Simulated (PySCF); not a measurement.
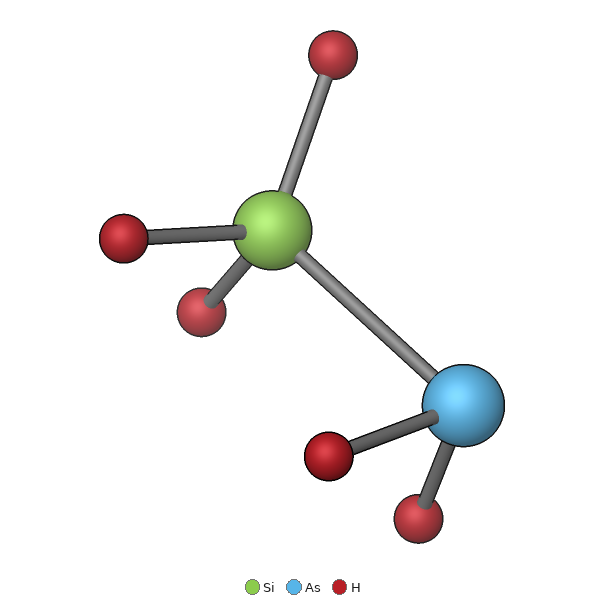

A ball-and-stick model of a molecule.

Geometry: a frame of a GFN2-xTB molecular-dynamics simulation, not a minimum.

### What is the molecular formula?

AsH₅Si, 7 atoms: 1 arsenic, 5 hydrogen and 1 silicon.

### Give a SMILES string for it.

[SiH3][AsH2]

### Does it have rings?

It has no ring.

Timing: the PBE0/pcSseg-1 NMR shielding run behind this (7 atoms in its input) took 9.1 s on one thread (processor not recorded).
